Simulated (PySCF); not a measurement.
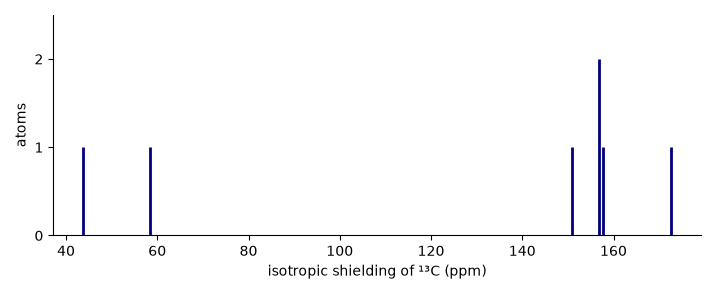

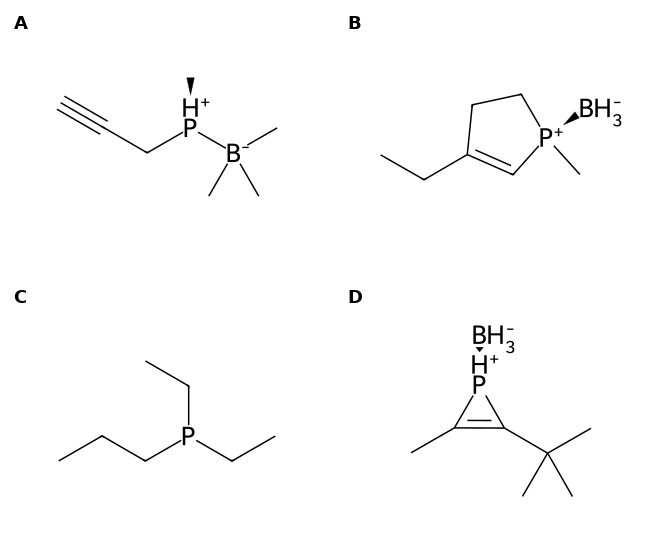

The sticks are computed shieldings of one of the molecules, for one fixed geometry (GFN2-xTB) with near-equal lines merged to their mean. Low shielding means a high chemical shift. Method: GIAO PBE0/pcSseg-1 NMR shielding, non-relativistic, gas phase (PySCF 2.14.0).

### Which molecule gives this pattern?

D, `[BH3-][P@@H+]1C(C)=C1C(C)(C)C`. Its 7 C atoms give lines at 43.6, 58.3, 150.9, 156.9 (2 atoms), 157.7, 172.7 ppm.

The geometry is semi-empirical. Around B, P such bond lengths and angles can be off by a tenth of an ångström or more and by several degrees, and values that hang on the shape move with them.

Run times: 4 timed runs behind this (PBE0/pcSseg-1 NMR shielding; inputs of 25 atoms) needed 2 to 2.8 min of wall time each, on one thread (processor not recorded).
